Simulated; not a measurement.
# LiBe6Si (built on the sites of a database entry of LiCa6Ge): converging a phonon calculation, part 2 of 3

Wanted: convergence of the phonons of LiBe6Si (built on the sites of a database entry of LiCa6Ge) against cost.

DFT LDA, scalar-relativistic, plane waves, PAW.

So far, highest frequency on the path or at a solved wavevector (cm⁻¹): step 3 (response at finite wavevector) 632; step 4 (q mesh 2×2×2) 632. The relaxed cell has a = 6.602 Å (conventional setting).

The structure was built from a prototype and need not be the compound's stable phase.

**7. Another k mesh, k-mesh 6×6×6, q mesh 2×2×2**

The k mesh is changed to 6×6×6 on a small fixed q mesh, to find the coarsest that serves.

input.yaml

```yaml
crystal:
  lattice:
    - [0.0, 3.3011547307, 3.3011547307]
    - [3.3011547307, 0.0, 3.3011547307]
    - [3.3011547307, 3.3011547307, 0.0]
  atoms:
    - { symbol: Li, position: [0.5, 0.5, 0.5] }
    - { symbol: Be, position: [0.5, 0.0, 0.0] }
    - { symbol: Be, position: [0.5, 0.5, 0.0] }
    - { symbol: Be, position: [0.0, 0.5, 0.5] }
    - { symbol: Be, position: [0.0, 0.0, 0.5] }
    - { symbol: Be, position: [0.0, 0.5, 0.0] }
    - { symbol: Be, position: [0.5, 0.0, 0.5] }
    - { symbol: Si, position: [0.0, 0.0, 0.0] }
kpoints:
  mp_grid: { grid: [6, 6, 6] }
hamiltonian:
  xc: lda
scf:
  occupations: { method: methfessel_paxton, width: 0.2 }
output:
  eigenvalues: true
phonons:
  method: dfpt
  qmesh: [2, 2, 2]
  temperatures: { t_max: 1000, t_step: 50 }
  qpath:
    path:
      - [[0.0, 0.0, 0.0], [0.5, 0.0, 0.5], [0.625, 0.25, 0.625]]
      - [[0.375, 0.375, 0.75], [0.0, 0.0, 0.0], [0.5, 0.5, 0.5], [0.5, 0.25, 0.75], [0.5, 0.0, 0.5]]
    npoints: 10
```

Started as:

```sh
> dft run input.yaml --threads 4 --pin off --max-ram 14336MiB --backend cpu --events-out ev --progress --plain --runs-dir out
```

Numbers of over 12 decimals in the logs are rounded to 6 here.

What it wrote:

```text
[...]
Crystal: 8 atoms, lattice volume = 71.949 Å³
Basis set: ecut = 420 eV, 1411 PW (Γ), exchange–correlation on 64×64×64 points (8 copies of the dense FFT grid, shifted against one another)
Bands: 18, of which v1, the nominal top of the filled ones, is band 10 counted from 1 (9 counted from 0)
Symmetry: 48 space group operations
k-points: 16 of 216
[...]
SCF iter   1: F=—  HF=-1337.529885 eV  |F-HF|=—  |Δ(HF+E_count)|=         —  Δρ=5.04e-3  dr2=2.26e-2  ethr=1.77e-3  ⟨swp⟩=5.6  Hψ=1619  notcnv=0
[...]
SCF iter   8: F=-1337.516997 eV  HF=-1337.516997 eV  |F-HF|=2.50e-12  |Δ(HF+E_count)|=  3.75e-11  S|Δr|=    0.00e0  Δρ=5.40e-8  dr2=3.19e-12  ethr=1.00e-12  ⟨swp⟩=9.1  Hψ=1456  notcnv=0
SCF 1 converged in 8 iterations: F = -1337.516997 eV  dr2 = 3.19e-12
[...]
SCF converged after 8 iterations
[...]
Free energy (F): -1337.516997 eV
[...]
Internal energy: -1337.499326 eV  (E = F + TS)
E sigma→0 (E₀):  -1337.512580 eV
Entropy (-TS):   -0.017671 eV (-2.209 meV/atom)
Fermi energy:    8.137078 eV
[...]
--- Band table (eV; the first three rows and the last of 16) ---
  k-point 0: bands = [... 6 lower, 5.8347, 6.1317, 6.1317, 6.1317, 7.4355, 7.4355, 7.4355, 10.6416, ... 4 higher]
  k-point 1: bands = [... 6 lower, 5.5308, 5.7398, 5.7398, 7.0072, 7.7521, 7.7521, 8.8464, 11.2813, ... 4 higher]
  k-point 2: bands = [... 6 lower, 5.1276, 5.1276, 5.2563, 8.5805, 8.5857, 8.5857, 11.6289, 11.6289, ... 4 higher]
  k-point 15: bands = [... 6 lower, 4.3538, 6.4471, 6.8043, 8.7592, 9.6164, 10.4249, 10.6323, 12.2674, ... 4 higher]
[...]
ASR residual: 1.951e-5 → 0.000e0 eV/Å²; symmetrization residual: 2.552e-7 eV/Å²
[...]
--- Phonons (arbitrary-q DFPT): 3 irreducible q on the 2×2×2 mesh ---
[...]
interpolated dispersion: 62 rows × 24 modes
[...]
```

The job ended after 36 s (4 threads of Arm Neoverse V1, shared host; peak memory 0.65 GiB; 2.3 min of CPU time).

The run finished; it serves as a test, and its numbers are not taken as the result.

**8. Another k mesh, k-mesh 8×8×8, q mesh 2×2×2**

The k mesh is changed to 8×8×8 on a small fixed q mesh, to find the coarsest that serves.

Edit input.yaml of step 7 so:

```diff
@@ -15,3 +15,3 @@
 kpoints:
-  mp_grid: { grid: [6, 6, 6] }
+  mp_grid: { grid: [8, 8, 8] }
 hamiltonian:
```

What it wrote:

```text
[...]
Crystal: 8 atoms, lattice volume = 71.949 Å³
Basis set: ecut = 420 eV, 1411 PW (Γ), exchange–correlation on 64×64×64 points (8 copies of the dense FFT grid, shifted against one another)
Bands: 18, of which v1, the nominal top of the filled ones, is band 10 counted from 1 (9 counted from 0)
Symmetry: 48 space group operations
k-points: 29 of 512
[...]
k-point 2: bands = [... 6 lower, 5.3550, 5.4138, 5.4138, 7.7703, 8.1128, 8.1128, 10.1814, 11.7259, ... 4 higher]
  k-point 28: bands = [... 6 lower, 5.1927, 5.1927, 5.8277, 8.8830, 10.0548, 10.0548, 10.1257, 12.5892, ... 4 higher]
[...]
ASR residual: 5.036e-6 → 0.000e0 eV/Å²; symmetrization residual: 1.415e-7 eV/Å²
[...]
--- Phonons (arbitrary-q DFPT): 3 irreducible q on the 2×2×2 mesh ---
[...]
interpolated dispersion: 62 rows × 24 modes
[...]
[key lines of the parts left out:]
SCF converged after 8 iterations
Free energy (F): -1337.510615 eV
Fermi energy:    8.149385 eV
```

Run time: 72 s. Hardware: 4 threads; peak memory 1 GiB; 4.7 min of CPU time.

The highest optical mode at the zone centre (no LO-TO term) is 635.1 cm⁻¹, +3.1 cm⁻¹ against the base run.

**9. Another k mesh, q mesh 2×2×2**

The k mesh is changed to 12×12×12 on a small fixed q mesh, to find the coarsest that serves.

Edit input.yaml of step 8 so:

```diff
@@ -15,3 +15,3 @@
 kpoints:
-  mp_grid: { grid: [8, 8, 8] }
+  mp_grid: { grid: [12, 12, 12] }
 hamiltonian:
```

What it wrote:

```text
[...]
Crystal: 8 atoms, lattice volume = 71.949 Å³
Basis set: ecut = 420 eV, 1411 PW (Γ), exchange–correlation on 64×64×64 points (8 copies of the dense FFT grid, shifted against one another)
Bands: 18, of which v1, the nominal top of the filled ones, is band 10 counted from 1 (9 counted from 0)
Symmetry: 48 space group operations
k-points: 72 of 1728
[...]
k-point 2: bands = [... 6 lower, 5.5308, 5.7382, 5.7382, 7.0094, 7.7533, 7.7533, 8.8478, 11.2813, ... 4 higher]
  k-point 71: bands = [... 6 lower, 5.1935, 5.1935, 5.8273, 8.8843, 10.0535, 10.0535, 10.1281, 12.5865, ... 4 higher]
[...]
ASR residual: 7.368e-6 → 0.000e0 eV/Å²; symmetrization residual: 2.840e-7 eV/Å²
[...]
--- Phonons (arbitrary-q DFPT): 3 irreducible q on the 2×2×2 mesh ---
[...]
interpolated dispersion: 62 rows × 24 modes
[...]
[key lines of the parts left out:]
SCF converged after 8 iterations
Free energy (F): -1337.504176 eV
Fermi energy:    8.111435 eV
```

The job ended after 3.6 min (4 threads; peak memory 2.5 GiB).

The highest optical mode at the zone centre (no LO-TO term) is 632.1 cm⁻¹, +0.0 cm⁻¹ against the base run.

**10. Another k mesh, k-mesh 18×18×18, q mesh 2×2×2**

The k mesh is changed to 18×18×18 on a small fixed q mesh, to find the coarsest that serves.

Edit input.yaml of step 9 so:

```diff
@@ -15,3 +15,3 @@
 kpoints:
-  mp_grid: { grid: [12, 12, 12] }
+  mp_grid: { grid: [18, 18, 18] }
 hamiltonian:
```

What it wrote:

```text
[...]
Crystal: 8 atoms, lattice volume = 71.949 Å³
Basis set: ecut = 420 eV, 1411 PW (Γ), exchange–correlation on 64×64×64 points (8 copies of the dense FFT grid, shifted against one another)
Bands: 18, of which v1, the nominal top of the filled ones, is band 10 counted from 1 (9 counted from 0)
Symmetry: 48 space group operations
k-points: 195 of 5832
[...]
k-point 2: bands = [... 6 lower, 5.6838, 5.9350, 5.9350, 6.5555, 7.5829, 7.5829, 8.1343, 10.9547, ... 4 higher]
  k-point 194: bands = [... 6 lower, 4.9847, 5.6032, 6.0202, 8.8668, 9.8896, 10.1647, 10.2339, 12.5536, ... 4 higher]
[...]
ASR residual: 8.009e-6 → 0.000e0 eV/Å²; symmetrization residual: 2.206e-7 eV/Å²
[...]
--- Phonons (arbitrary-q DFPT): 3 irreducible q on the 2×2×2 mesh ---
[...]
interpolated dispersion: 62 rows × 24 modes
[...]
[key lines of the parts left out:]
SCF converged after 8 iterations
Free energy (F): -1337.505853 eV
Fermi energy:    8.122095 eV
```

Elapsed: 12 min, on 4 threads; peak memory 7.6 GiB; 45 min of CPU time.

Frequencies (cm⁻¹) solved at each irreducible wavevector; negative means imaginary. Frequencies by wavevector, by row:

```tsv
q in reciprocal lattice units	star	mode 1	mode 2	mode 3	mode 4	mode 22	mode 23	mode 24
0 0 0	1	0	0	0	241.4	633	633	633
0 0 -0.5	4	152.2	152.2	161.7	161.7	525.6	617.9	617.9
0 -0.5 -0.5	3	164.1	181.3	181.3	253.9	524.1	600.1	600.1
```

The highest optical mode at the zone centre (no LO-TO term) is 633.0 cm⁻¹, +0.9 cm⁻¹ against the base run.

**11. Comparing the runs**

Times are for 4 threads of Arm Neoverse V1, shared host. Results by setting:

```tsv
no.	k-mesh	lowest mode on the q mesh (acoustic modes at Γ apart) (cm⁻¹)	highest frequency on the path or at a solved wavevector (cm⁻¹)	time	memory (GiB)
1	8×8×8	142	635.1	72 s	1.0
2	12×12×12	158.3	632.1	3.6 min	2.5
3	18×18×18	152.2	633	12 min	7.6
```

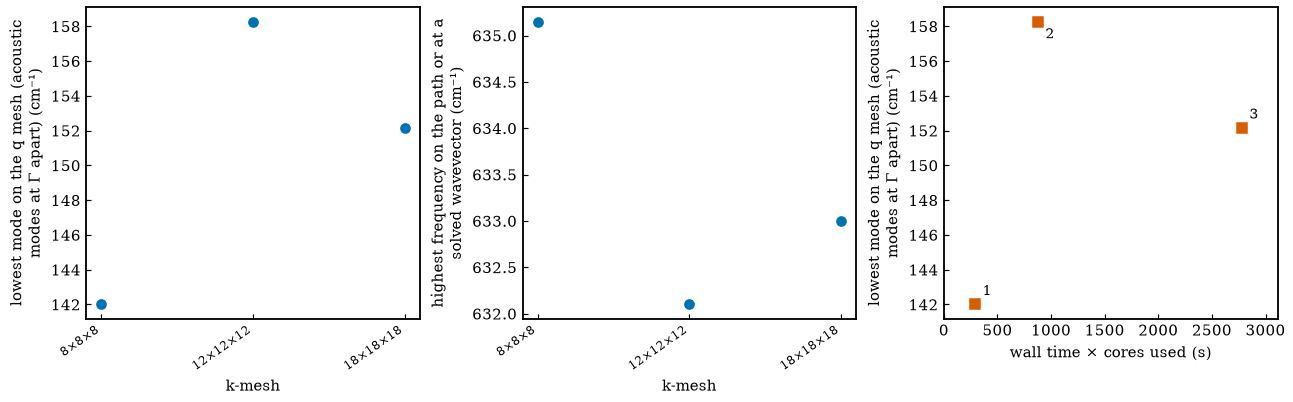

The series as plots; the last panel sets the first result against cost, with the runs numbered as in the table.

The runs together. The phonon density of states by wavenumber; read off at these points; values in 1/cm⁻¹/cell:

```tsv
wavenumber (cm⁻¹)	8×8×8	12×12×12	18×18×18
50.0	0.00356	0.00275	0.00341
100.0	0.0112	0.00972	0.0102
150.0	0.0269	0.0255	0.0255
200.0	0.0317	0.0293	0.0308
250.0	0.0479	0.0555	0.0511
287.5	0.0815	0.0889	0.0875
300.0	0.0454	0.0507	0.0484
350.0	0.0486	0.0538	0.0530
382.5	0.134	0.166	0.117
387.5	0.130	0.149	0.172
400.0	0.121	0.105	0.108
412.5	0.0852	0.0617	0.0656
422.5	0.154	0.137	0.127
450.0	0.0616	0.0605	0.0589
487.5	0.0943	0.0625	0.0685
500.0	0.0363	0.0380	0.0421
550.0	0.0239	0.0267	0.0258
600.0	0.0436	0.0508	0.0482
```

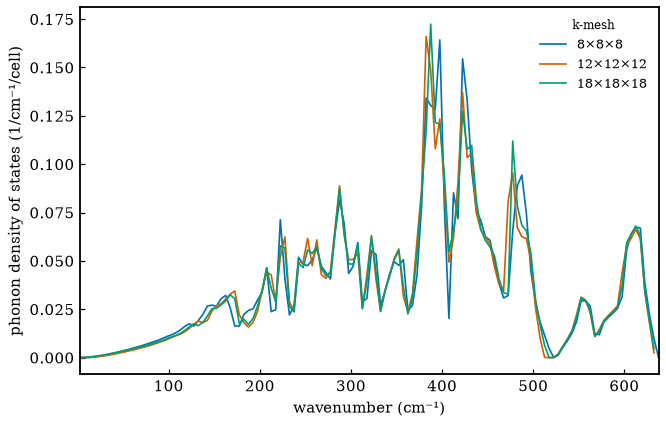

Phonon density of states, plotted against wavenumber.

The runs together, line Be. Table of partial phonon density of states, Be by wavenumber; read off at these points; values in 1/cm⁻¹/cell:

```tsv
wavenumber (cm⁻¹)	8×8×8	12×12×12	18×18×18
0.0	7.8e-5	4.4e-5	1.6e-4
50.0	0.00238	0.00207	0.00263
100.0	0.00813	0.00576	0.00769
150.0	0.0180	0.0147	0.0149
200.0	0.0181	0.0190	0.0187
250.0	0.0265	0.0295	0.0277
291.1	0.0509	0.0535	0.0528
300.0	0.0406	0.0436	0.0422
350.0	0.0418	0.0423	0.0421
384.3	0.118	0.132	0.123
388.6	0.128	0.130	0.131
392.8	0.129	0.117	0.122
400.0	0.102	0.0954	0.102
422.5	0.115	0.104	0.102
426.7	0.118	0.103	0.105
450.0	0.0555	0.0544	0.0543
486.1	0.0739	0.0559	0.0634
500.0	0.0322	0.0306	0.0341
550.0	0.00421	0.00451	0.00444
600.0	0.0130	0.0145	0.0141
650.0	7.0e-6	1.9e-6	3.3e-6
```

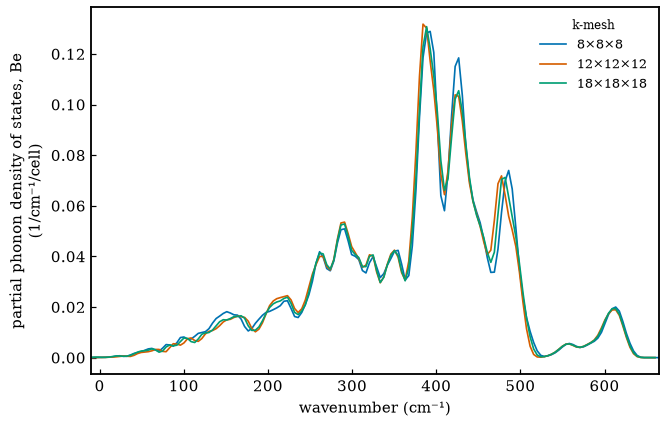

Partial phonon density of states, Be against wavenumber.

**12. Another cutoff, cutoff 170 eV, q mesh 2×2×2**

The cutoff is set to 170 eV on a small fixed q mesh.

Edit input.yaml of step 10 so:

```diff
@@ -15,3 +15,3 @@
 kpoints:
-  mp_grid: { grid: [18, 18, 18] }
+  mp_grid: { grid: [12, 12, 12] }
 hamiltonian:
@@ -31 +31,3 @@
     npoints: 10
+basis:
+  ecutwfc: 170
```

What it wrote:

```text
Warning: basis.ecutwfc = 170 eV is below the records' recommended 420 eV, and the density's cutoff is lower with it unless basis.ecutrho_ratio is high enough to keep the records' density cutoff: compare with a run at a higher cutoff
[...]
Crystal: 8 atoms, lattice volume = 71.949 Å³
Basis set: ecut = 170 eV, 339 PW (Γ), exchange–correlation on 40×40×40 points (8 copies of the dense FFT grid, shifted against one another)
Bands: 18, of which v1, the nominal top of the filled ones, is band 10 counted from 1 (9 counted from 0)
Symmetry: 48 space group operations
k-points: 72 of 1728
[...]
SCF iter   1: F=—  HF=-1335.754822 eV  |F-HF|=—  |Δ(HF+E_count)|=         —  Δρ=8.11e-3  dr2=2.88e-2  ethr=1.77e-3  ⟨swp⟩=5.4  Hψ=6960  notcnv=0
[...]
SCF iter   8: F=-1335.690041 eV  HF=-1335.690041 eV  |F-HF|=2.27e-13  |Δ(HF+E_count)|=  8.87e-12  S|Δr|=    0.00e0  Δρ=3.56e-8  dr2=9.29e-13  ethr=1.00e-12  ⟨swp⟩=7.8  Hψ=5497  notcnv=0
SCF 1 converged in 8 iterations: F = -1335.690041 eV  dr2 = 9.29e-13
[...]
SCF converged after 8 iterations
[...]
Free energy (F): -1335.690041 eV
[...]
Internal energy: -1335.688439 eV  (E = F + TS)
E sigma→0 (E₀):  -1335.689640 eV
Entropy (-TS):   -0.001601 eV (-0.200 meV/atom)
Fermi energy:    8.198447 eV
[...]
--- Band table (eV; the first three rows and the last of 72) ---
  k-point 0: bands = [... 6 lower, 5.8748, 6.2094, 6.2094, 6.2094, 7.5645, 7.5645, 7.5645, 10.7500, ... 4 higher]
  k-point 1: bands = [... 6 lower, 5.8139, 6.0930, 6.0930, 6.4312, 7.6499, 7.6499, 7.9723, 10.9355, ... 4 higher]
  k-point 2: bands = [... 6 lower, 5.5949, 5.8075, 5.8075, 7.0751, 7.8472, 7.8472, 8.9585, 11.3878, ... 4 higher]
  k-point 71: bands = [... 6 lower, 5.2544, 5.2544, 5.8808, 8.9519, 10.1148, 10.1148, 10.1830, 12.6675, ... 4 higher]
[...]
ASR residual: 2.202e-5 → 0.000e0 eV/Å²; symmetrization residual: 5.002e-7 eV/Å²
[...]
--- Phonons (arbitrary-q DFPT): 3 irreducible q on the 2×2×2 mesh ---
[...]
interpolated dispersion: 62 rows × 24 modes
[...]
```

Wall time 75 s (4 threads); peak memory 1.4 GiB; 4.7 min of CPU time.

The run finished; it serves as a test, and its numbers are not taken as the result.

**13. Another cutoff, cutoff 230 eV, q mesh 2×2×2**

The cutoff is set to 230 eV on a small fixed q mesh.

Edit input.yaml of step 12 so:

```diff
@@ -32,2 +32,2 @@
 basis:
-  ecutwfc: 170
+  ecutwfc: 230
```

What it wrote:

```text
[...]
Crystal: 8 atoms, lattice volume = 71.949 Å³
Basis set: ecut = 230 eV, 537 PW (Γ), exchange–correlation on 48×48×48 points (8 copies of the dense FFT grid, shifted against one another)
Bands: 18, of which v1, the nominal top of the filled ones, is band 10 counted from 1 (9 counted from 0)
Symmetry: 48 space group operations
k-points: 72 of 1728
[...]
SCF iter   1: F=—  HF=-1337.078415 eV  |F-HF|=—  |Δ(HF+E_count)|=         —  Δρ=5.21e-3  dr2=2.03e-2  ethr=1.77e-3  ⟨swp⟩=5.4  Hψ=7171  notcnv=0
[...]
SCF iter   8: F=-1337.062428 eV  HF=-1337.062428 eV  |F-HF|=4.55e-13  |Δ(HF+E_count)|=  7.28e-12  S|Δr|=    0.00e0  Δρ=1.49e-8  dr2=2.89e-13  ethr=1.00e-12  ⟨swp⟩=7.9  Hψ=5691  notcnv=0
SCF 1 converged in 8 iterations: F = -1337.062428 eV  dr2 = 2.89e-13
[...]
SCF converged after 8 iterations
[...]
Free energy (F): -1337.062428 eV
[...]
Internal energy: -1337.060497 eV  (E = F + TS)
E sigma→0 (E₀):  -1337.061945 eV
Entropy (-TS):   -0.001931 eV (-0.241 meV/atom)
Fermi energy:    8.139004 eV
[...]
--- Band table (eV; the first three rows and the last of 72) ---
  k-point 0: bands = [... 6 lower, 5.8479, 6.1514, 6.1514, 6.1514, 7.4693, 7.4693, 7.4693, 10.6841, ... 4 higher]
  k-point 1: bands = [... 6 lower, 5.7730, 6.0348, 6.0348, 6.3832, 7.5524, 7.5524, 7.8803, 10.8586, ... 4 higher]
  k-point 2: bands = [... 6 lower, 5.5464, 5.7577, 5.7577, 7.0281, 7.7859, 7.7859, 8.8766, 11.3080, ... 4 higher]
  k-point 71: bands = [... 6 lower, 5.2173, 5.2173, 5.8497, 8.9147, 10.0809, 10.0809, 10.1536, 12.6112, ... 4 higher]
[...]
ASR residual: 1.107e-5 → 0.000e0 eV/Å²; symmetrization residual: 1.442e-7 eV/Å²
[...]
--- Phonons (arbitrary-q DFPT): 3 irreducible q on the 2×2×2 mesh ---
[...]
interpolated dispersion: 62 rows × 24 modes
[...]
```

The job ended after 1.7 min (4 threads; peak memory 1.6 GiB; 6.5 min of CPU time).

The run finished; it serves as a test, and its numbers are not taken as the result.

**14. Another cutoff, cutoff 290 eV, q mesh 2×2×2**

The cutoff is set to 290 eV on a small fixed q mesh.

Edit input.yaml of step 13 so:

```diff
@@ -32,2 +32,2 @@
 basis:
-  ecutwfc: 230
+  ecutwfc: 290
```

What it wrote:

```text
[...]
Crystal: 8 atoms, lattice volume = 71.949 Å³
Basis set: ecut = 290 eV, 869 PW (Γ), exchange–correlation on 54×54×54 points (8 copies of the dense FFT grid, shifted against one another)
Bands: 18, of which v1, the nominal top of the filled ones, is band 10 counted from 1 (9 counted from 0)
Symmetry: 48 space group operations
k-points: 72 of 1728
[...]
SCF iter   1: F=—  HF=-1337.431763 eV  |F-HF|=—  |Δ(HF+E_count)|=         —  Δρ=5.00e-3  dr2=2.22e-2  ethr=1.77e-3  ⟨swp⟩=5.4  Hψ=7280  notcnv=0
[...]
SCF iter   8: F=-1337.418377 eV  HF=-1337.418377 eV  |F-HF|=2.27e-13  |Δ(HF+E_count)|=  2.16e-11  S|Δr|=    0.00e0  Δρ=3.17e-8  dr2=1.46e-12  ethr=1.00e-12  ⟨swp⟩=8.9  Hψ=6268  notcnv=0
SCF 1 converged in 8 iterations: F = -1337.418377 eV  dr2 = 1.46e-12
[...]
SCF converged after 8 iterations
[...]
Free energy (F): -1337.418377 eV
[...]
Internal energy: -1337.416521 eV  (E = F + TS)
E sigma→0 (E₀):  -1337.417913 eV
Entropy (-TS):   -0.001856 eV (-0.232 meV/atom)
Fermi energy:    8.116542 eV
[...]
--- Band table (eV; the first three rows and the last of 72) ---
  k-point 0: bands = [... 6 lower, 5.8378, 6.1323, 6.1323, 6.1323, 7.4424, 7.4424, 7.4424, 10.6456, ... 4 higher]
  k-point 1: bands = [... 6 lower, 5.7599, 6.0182, 6.0182, 6.3676, 7.5286, 7.5286, 7.8575, 10.8313, ... 4 higher]
  k-point 2: bands = [... 6 lower, 5.5332, 5.7419, 5.7419, 7.0120, 7.7608, 7.7608, 8.8551, 11.2869, ... 4 higher]
  k-point 71: bands = [... 6 lower, 5.1981, 5.1981, 5.8309, 8.8857, 10.0600, 10.0600, 10.1306, 12.5917, ... 4 higher]
[...]
ASR residual: 8.552e-6 → 0.000e0 eV/Å²; symmetrization residual: 2.106e-7 eV/Å²
[...]
--- Phonons (arbitrary-q DFPT): 3 irreducible q on the 2×2×2 mesh ---
[...]
interpolated dispersion: 62 rows × 24 modes
[...]
```

Elapsed: 2.4 min, on 4 threads; peak memory 1.9 GiB; 9.4 min of CPU time.

The run finished; it serves as a test, and its numbers are not taken as the result.

**15. Another cutoff, cutoff 360 eV, q mesh 2×2×2**

The cutoff is set to 360 eV on a small fixed q mesh.

Edit input.yaml of step 14 so:

```diff
@@ -32,2 +32,2 @@
 basis:
-  ecutwfc: 290
+  ecutwfc: 360
```

What it wrote:

```text
[...]
Crystal: 8 atoms, lattice volume = 71.949 Å³
Basis set: ecut = 360 eV, 1139 PW (Γ), exchange–correlation on 60×60×60 points (8 copies of the dense FFT grid, shifted against one another)
Bands: 18, of which v1, the nominal top of the filled ones, is band 10 counted from 1 (9 counted from 0)
Symmetry: 48 space group operations
k-points: 72 of 1728
[...]
k-point 2: bands = [... 6 lower, 5.5311, 5.7388, 5.7388, 7.0097, 7.7537, 7.7537, 8.8481, 11.2819, ... 4 higher]
  k-point 71: bands = [... 6 lower, 5.1939, 5.1939, 5.8277, 8.8847, 10.0541, 10.0541, 10.1286, 12.5870, ... 4 higher]
[...]
ASR residual: 7.918e-6 → 0.000e0 eV/Å²; symmetrization residual: 1.880e-7 eV/Å²
[...]
--- Phonons (arbitrary-q DFPT): 3 irreducible q on the 2×2×2 mesh ---
[...]
interpolated dispersion: 62 rows × 24 modes
[...]
[key lines of the parts left out:]
SCF converged after 8 iterations
Free energy (F): -1337.495040 eV
Fermi energy:    8.111904 eV
```

The job ended after 2.9 min (4 threads; peak memory 2.2 GiB).

The highest optical mode at the zone centre (no LO-TO term) is 632.1 cm⁻¹, +0.0 cm⁻¹ against the base run.

(Continued in part 3 of 3.)

[Logs are printed without paths, hosts, clocks, repeated set-up lines and the standing remarks that a program may print on its own settings, such as how far it seeks lower states.]

[Hosts, paths, dates, database ids (printed as entryN), source tags and the programs' standing remarks are cut or masked in the printed files.]
